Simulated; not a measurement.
# 3 C2H6 + 5 OCS in a periodic box: molecular dynamics, part 2 of 3

Purpose: to see how the packed molecules move, order and perhaps react. The start is relaxed first. Runs: 270 steps of 0.5 fs under a Langevin thermostat at 1500 K; 400 steps of 0.5 fs under a Nosé-Hoover thermostat at 1500 K. The molecules were packed at random to 0.939 g/cm³.

DFT PBE, plane waves, PAW, scalar-relativistic, no spin polarisation. Earlier steps stand in the parts before.

## Step 4: Run 1

270 steps of 0.5 fs under a Langevin thermostat at 1500 K, from the relaxed start. H is given a mass of 2.014 u.

Contents of input.yaml:

```yaml
crystal:
  lattice:
    - [8.840823, 0.0, 0.0]
    - [0.0, 8.840823, 0.0]
    - [0.0, 0.0, 8.840823]
  atoms:
    - { symbol: C, position: [-0.02486374, 0.07860478, 0.00305407] }
    - { symbol: C, position: [0.07879282, 0.20269227, 0.06325019] }
    - { symbol: H, position: [-0.11983382, 0.05647793, 0.08050758] }
    - { symbol: H, position: [-0.07376381, 0.11017797, -0.10694161] }
    - { symbol: H, position: [0.03654827, -0.02862722, -0.01295455] }
    - { symbol: H, position: [0.17716591, 0.22075764, -0.0104692] }
    - { symbol: H, position: [0.01804298, 0.31081176, 0.07194087] }
    - { symbol: H, position: [0.12266443, 0.17433213, 0.1762491] }
    - { symbol: C, position: [0.29687255, 0.03592884, 0.55977808] }
    - { symbol: C, position: [0.27106957, 0.11165099, 0.71284854] }
    - { symbol: H, position: [0.26434992, 0.1109583, 0.46589289] }
    - { symbol: H, position: [0.41632981, 0.0057213, 0.54344098] }
    - { symbol: H, position: [0.22965987, -0.06824137, 0.54909886] }
    - { symbol: H, position: [0.30051113, 0.03589071, 0.80700137] }
    - { symbol: H, position: [0.33984959, 0.21478416, 0.72517403] }
    - { symbol: H, position: [0.15185465, 0.14368421, 0.72711373] }
    - { symbol: C, position: [0.37049111, 0.6159825, 0.83464017] }
    - { symbol: C, position: [0.19953837, 0.59169097, 0.83972855] }
    - { symbol: H, position: [0.43089264, 0.52289155, 0.89064348] }
    - { symbol: H, position: [0.41194748, 0.62289107, 0.7174785] }
    - { symbol: H, position: [0.40348183, 0.72179754, 0.8910656] }
    - { symbol: H, position: [0.13837201, 0.68413043, 0.78332728] }
    - { symbol: H, position: [0.16738018, 0.48529547, 0.78393176] }
    - { symbol: H, position: [0.15822816, 0.58503771, 0.95678129] }
    - { symbol: O, position: [0.450161, 0.28653971, 0.17121066] }
    - { symbol: C, position: [0.46034821, 0.34327089, 0.29032865] }
    - { symbol: S, position: [0.47305246, 0.41922801, 0.45047412] }
    - { symbol: O, position: [0.76153643, 0.52895551, -0.0565525] }
    - { symbol: C, position: [0.76719519, 0.61075547, 0.04733942] }
    - { symbol: S, position: [0.77483334, 0.72139691, 0.18542604] }
    - { symbol: O, position: [0.74390718, 1.07863022, 0.53049121] }
    - { symbol: C, position: [0.75053414, 0.96500379, 0.59840233] }
    - { symbol: S, position: [0.75895767, 0.81229966, 0.68841142] }
    - { symbol: O, position: [0.81281986, 0.32494146, 0.28686092] }
    - { symbol: C, position: [0.89948524, 0.3614029, 0.3794551] }
    - { symbol: S, position: [1.01518867, 0.4112778, 0.50397751] }
    - { symbol: O, position: [0.39686151, 0.93134601, 0.12188042] }
    - { symbol: C, position: [0.32168539, 0.84402242, 0.18699098] }
    - { symbol: S, position: [0.22172, 0.72571412, 0.27347009] }
basis:
  ecutwfc: 420.0
kpoints:
  mp_grid: { grid: [1, 1, 1] }
hamiltonian:
  xc: pbe
scf:
  occupations: { method: fermi_dirac, width: 0.02 }
  lower_state_search: "off"
md:
  timestep: 0.5
  n_steps: 270
  ensemble: nvt_langevin
  temperature: 1500.0
  initial_velocities: maxwell_boltzmann
  seed: 535147
  friction: 0.02
  masses: [{ species: H, mass: 2.014 }]
```

Started as:

```bash
> dft run input.yaml --threads 1 --pin off --max-ram 3072MiB --backend cpu --events-out ev --progress --plain --runs-dir out
```

Output, cut to the lines that bear on the results:

```text
Warning: md: disabling space-group detection — thermal motion breaks the input geometry's symmetry, so no spatial operation reduces the k-mesh or symmetrises the density; time reversal is kept, so that k and −k are solved as one point where they differ and the mesh holds both, and exact [...]
Warning: RAYON_NUM_THREADS=1 ignored (pool sized by the plan → 1); use --threads N
[...]
Pseudopotentials: kind: paw
Pseudopotential: C, paw, valence charge 4, recommended cutoff 420 eV (normal), C.paw
Pseudopotential: H, paw, valence charge 1, recommended cutoff 420 eV (normal), H.paw
[...]
Bands: 100, of which v1, the nominal top of the filled ones, is band 61 counted from 1 (60 counted from 0)
Symmetry: 1 space group operations
k-points: 1
[...]
SCF iter   1: F=—  HF=-10394.462914 eV  |F-HF|=—  |Δ(HF+E_count)|=         —  Δρ=5.08e-3  dr2=5.76e-1  ethr=1.77e-3  ⟨swp⟩=6.0  Hψ=460  notcnv=0  defer=13
[...]
md step     0: t =     0.00 fs  T =  1461.5 K  F+E_penalty+E_count = -10394.23472402 eV  E_kin = 7.367820 eV  (11 SCF iters)
[...]
md step     3: t =     1.50 fs  T =  1264.1 K  F+E_penalty+E_count = -10393.54958015 eV  E_kin = 6.372342 eV  (9 SCF iters)
md step     4: t =     2.00 fs  T =  1207.6 K  F+E_penalty+E_count = -10393.10200368 eV  E_kin = 6.087826 eV  (9 SCF iters)
```

## Step 5: More of the same log: dynamics from the start

The log, continued, cut to the lines that bear on the results:

```text
md step     5: t =     2.50 fs  T =  1141.4 K  F+E_penalty+E_count = -10392.64303806 eV  E_kin = 5.753982 eV  (7 SCF iters)
[...]
md step    22: t =    11.00 fs  T =   923.5 K  F+E_penalty+E_count = -10389.58785908 eV  E_kin = 4.655549 eV  (7 SCF iters)
[...]
md step    39: t =    19.50 fs  T =  1051.6 K  F+E_penalty+E_count = -10390.54386159 eV  E_kin = 5.301366 eV  (7 SCF iters)
[...]
  atom   3  H      0.12451725     0.26589515    -0.35558088
  atom   4  H     -0.61767424    -2.06704364     0.35615633
  atom   5  H      1.27134837    -1.06873876    -0.44974735
  atom   6  H      0.59556554     0.22838396     0.58501929
  atom   7  H      0.41162403     0.61139334    -0.44243000
  atom   8  H     -0.08345713     0.07568035     2.15711201
[...]
--- MD trajectory: 270 steps, t = 0.0 → 135.0 fs ---
  final state: T = 1209.3 K   F+E_penalty+E_count = -10387.37729808 eV   E_kin = 6.096350 eV
```

Wall time 13 min (1 thread of Intel Xeon Platinum 8488C (Sapphire Rapids), shared host); peak memory 0.65 GiB.

## Step 6: The trajectory

The trajectory, every 20 steps (energies from step 0); msd is the mean square displacement from the start, the centre of mass held:

| time (fs) | T (K) | potential energy change (meV/atom) | msd H (Å²) | msd O (Å²) | msd C (Å²) | msd S (Å²) |
| --- | --- | --- | --- | --- | --- | --- |
| 0.0 | 1462 | 0.0 | 0.000 | 0.000 | 0.000 | 0.000 |
| 10.0 | 851 | 117.3 | 0.091 | 0.004 | 0.018 | 0.009 |
| 20.0 | 1036 | 95.1 | 0.161 | 0.014 | 0.051 | 0.031 |
| 30.0 | 1089 | 83.9 | 0.265 | 0.044 | 0.075 | 0.052 |
| 40.0 | 1253 | 117.0 | 0.452 | 0.099 | 0.092 | 0.079 |
| 50.0 | 1303 | 134.5 | 0.647 | 0.180 | 0.122 | 0.094 |
| 60.0 | 1395 | 108.1 | 0.911 | 0.229 | 0.191 | 0.105 |
| 70.0 | 1403 | 127.3 | 1.337 | 0.274 | 0.264 | 0.127 |
| 80.0 | 1225 | 124.6 | 1.556 | 0.344 | 0.315 | 0.144 |
| 90.0 | 1904 | 100.4 | 1.870 | 0.433 | 0.386 | 0.172 |
| 100.0 | 1322 | 171.3 | 2.188 | 0.513 | 0.480 | 0.222 |
| 110.0 | 1568 | 150.2 | 2.635 | 0.620 | 0.542 | 0.263 |
| 120.0 | 1576 | 151.8 | 3.036 | 0.644 | 0.641 | 0.300 |
| 130.0 | 1384 | 149.8 | 3.138 | 0.677 | 0.799 | 0.315 |
| 135.0 | 1209 | 175.8 | 3.278 | 0.673 | 0.890 | 0.313 |

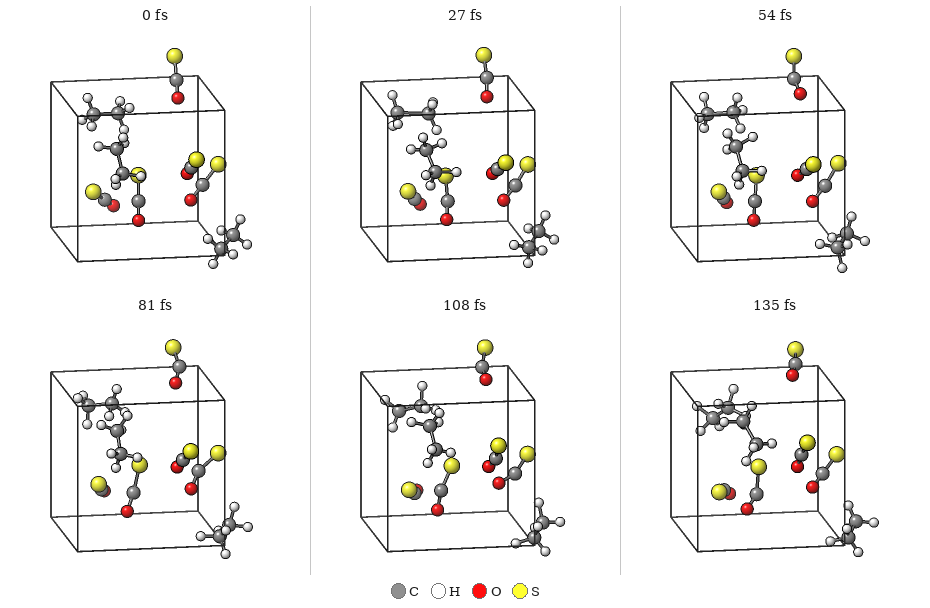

The system at six times, viewed slightly off an axis. Each atom of the cell is drawn once. Atoms are followed across the cell's faces. Sticks are the contacts of the first frame, kept unless stretched by 40 %.

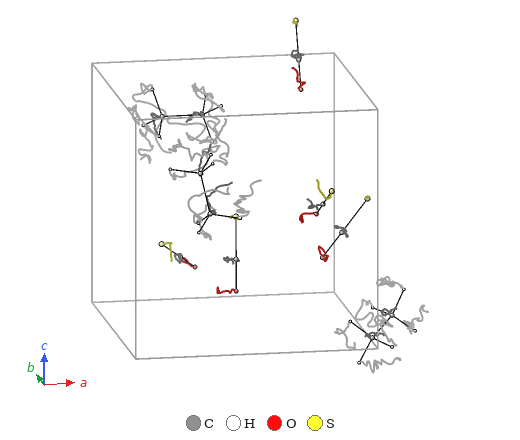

The track of every atom over the whole run, drawn from its starting place (pale balls).

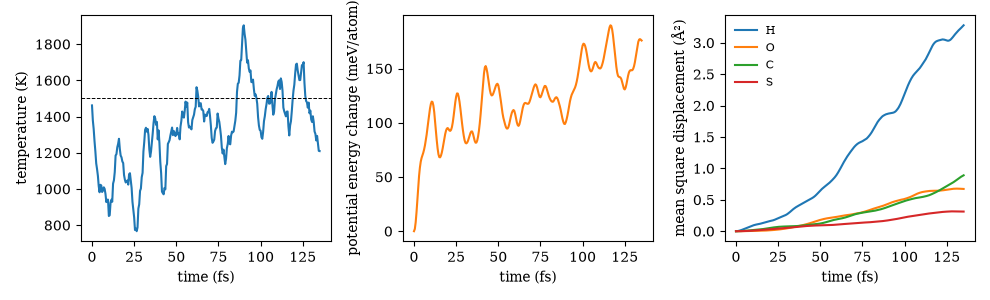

Traces against time; each panel has its own scale. The dashed line is the set temperature.

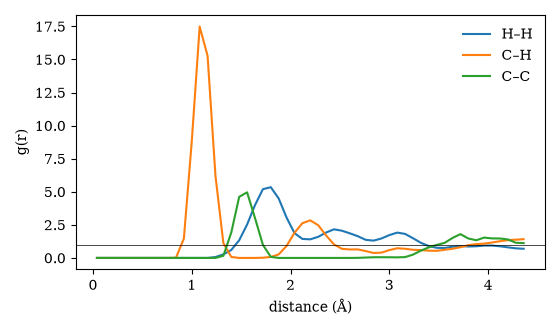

Pair distribution functions over the second half of the run, in bins of 0.08 Å, lightly smoothed, out to 4.4 Å.

First peaks of g(r) (not always the tallest), and, where a minimum follows, the mean number of second-named atoms round a first-named one up to the next minimum:

```
pair  peak (Å)  height  minimum (Å)  neighbours
 H–H      1.80     5.3         3.56         7.8
 C–H      1.08    17.5         1.48         1.6
 C–C      1.56     5.0         1.88         0.5
```

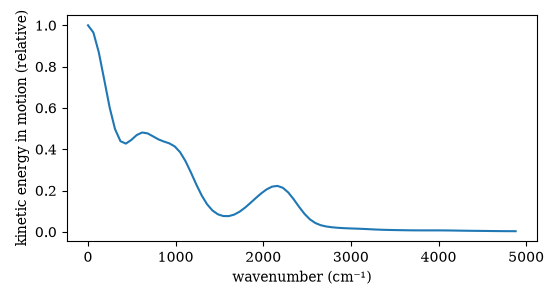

Power spectrum of the mass-weighted velocities; a run of 135 fs resolves no finer than about 490 cm⁻¹.

## Step 7: Positions and forces

Extended XYZ, with forces in eV/Å:

```xyz
39
Lattice="8.841 0.000 0.000 0.000 8.841 0.000 0.000 0.000 8.841" Properties=species:S:1:pos:R:3:forces:R:3 pbc="T T T" time_fs=67.5 T=1408 dE=4.5792
C    -0.439    0.512    0.211   -0.650    2.304   -3.625
C     0.381    1.847    0.580   -0.279   -0.103   -0.872
H    -1.606    0.570    0.325    2.021    0.017   -0.397
H    -0.100    0.262   -1.001   -1.355    0.445    3.161
H    -0.085   -0.304    0.799    0.437   -0.663    0.581
H     1.356    1.765    0.047   -0.040   -0.203    1.352
H     0.155    2.937    0.398   -1.142   -1.041   -1.255
H     0.302    2.005    1.640    1.265   -0.849    0.914
C     2.653    0.713    5.250   -2.984   -0.601    1.384
C     2.490    1.690    6.415    4.319    0.381   -0.027
H     2.382    1.378    4.486    0.083    0.236   -2.277
H     3.683    0.443    5.271    0.421   -0.897   -0.720
H     1.820   -0.093    5.264    1.765    0.652    0.009
H     1.629    1.699    6.989   -1.653   -0.709    1.472
H     3.525    1.533    6.998   -2.499    0.873   -0.232
H     2.491    2.715    5.991    0.447   -0.159    0.275
C     2.956    5.402    7.426   -0.317    0.964   -1.316
C     1.575    6.261    7.254   -0.854   -2.313   -1.251
H     3.254    4.883    8.322   -0.369    0.397    1.218
H     2.700    4.488    6.794    0.751    1.222    0.094
H     3.895    5.974    7.075   -1.383   -0.831    0.125
H     1.526    6.262    6.135    0.230    1.160    0.412
H     0.806    5.421    7.271    0.231    0.826    0.943
H     1.058    7.204    7.689    1.719   -1.356   -0.215
O     3.575    2.948    1.413   -0.196    0.076   -0.810
C     3.811    3.391    2.457    0.583   -0.407    1.476
S     4.171    3.797    3.945   -0.035   -0.004   -0.558
O     6.665    4.146   -0.107    0.319    0.904    0.478
C     6.756    5.063    0.628   -0.590   -0.903   -0.493
S     6.743    6.254    1.644    0.198    0.045   -0.054
O     6.001    9.583    4.543    0.409   -2.929    2.639
C     6.173    8.587    5.222   -0.309    3.214   -3.164
S     6.467    7.204    5.855    0.030   -0.432    0.618
O     7.308    2.443    2.683   -0.281    1.277    1.471
C     7.890    2.954    3.591   -4.564   -3.580   -6.510
S     8.903    3.353    4.553    4.538    2.542    5.243
O     3.033    8.240    1.330    0.565    1.423   -0.787
C     2.653    7.262    1.798   -0.876   -2.358    1.316
S     2.178    5.907    2.498    0.044    1.383   -0.618
39
Lattice="8.841 0.000 0.000 0.000 8.841 0.000 0.000 0.000 8.841" Properties=species:S:1:pos:R:3:forces:R:3 pbc="T T T" time_fs=135.0 T=1209 dE=6.8574
C     0.166    0.413    0.152   -0.799    2.419   -0.032
C     0.837    1.643    0.818   -1.229   -0.710   -1.790
H    -0.878    0.679   -0.099    0.124    0.266   -0.356
H     0.767    0.496   -0.787   -0.618   -2.067    0.356
H    -0.069   -0.368    0.872    1.271   -1.069   -0.450
H     1.892    1.508    0.725    0.596    0.228    0.585
H     0.505    2.474    0.204    0.412    0.611   -0.442
H     0.425    1.894    1.739   -0.084    0.076    2.157
C     3.556    0.902    5.944   -2.799    2.602    0.020
C     2.957    1.964    7.117   -1.849   -0.301   -4.232
H     2.950    0.932    4.930    1.105    1.436    1.288
H     4.569    1.345    5.843   -0.886   -1.317   -0.149
H     3.207   -0.129    6.015    1.482   -0.350    1.482
H     1.776    1.836    7.155    2.393    0.455    0.191
H     3.449    1.856    8.057    0.286   -0.265    0.728
H     3.192    3.016    6.663   -0.546   -1.661    0.990
C     2.711    5.657    7.076    4.136   -2.433    3.271
C     1.968    6.580    6.258   -6.038   -2.415    0.055
H     3.118    6.079    8.106   -0.278   -0.143   -1.999
H     2.002    4.972    7.511   -0.360   -0.851    0.063
H     3.655    4.928    6.708   -2.351    2.117    0.269
H     1.100    5.896    5.684    2.447    1.387    0.095
H     1.067    6.897    6.961    2.089    1.035   -1.127
H     2.475    7.218    5.597    0.208    1.178   -0.793
O     3.372    2.953    1.522   -1.855   -1.526   -6.002
C     4.030    3.447    2.281    0.899    0.324    7.640
S     4.164    3.509    3.928    1.345    1.148   -1.478
O     6.271    3.897    0.483    0.275   -0.658   -0.173
C     6.631    4.920    0.904   -0.370    1.787    0.366
S     6.901    6.396    1.433    0.094   -1.087   -0.264
O     5.994    9.561    4.524   -0.063    1.464   -1.444
C     6.105    8.848    5.416    0.312   -0.308   -1.071
S     6.260    7.716    6.399    0.503   -2.310    2.614
O     7.139    2.011    2.920   -0.039    0.306   -0.993
C     7.858    2.662    3.554    0.735    0.315    0.939
S     8.851    3.450    4.498   -0.328   -0.125   -0.378
O     3.223    7.983    1.277    2.627    5.674   -1.587
C     2.730    7.083    1.720   -0.856   -2.097    0.245
S     2.191    5.701    1.960   -1.993   -3.140    1.403
```

On run 1: Against a set 1500 K the second half averages 1458 K with a spread of 162 K (in equilibrium 39 atoms would scatter by about 196 K, over a far longer run). Over the second half H atoms stand 1.5 Å (root mean square) from where they began, and the farthest move is 3.8 Å.

[end of part 2 of 3]
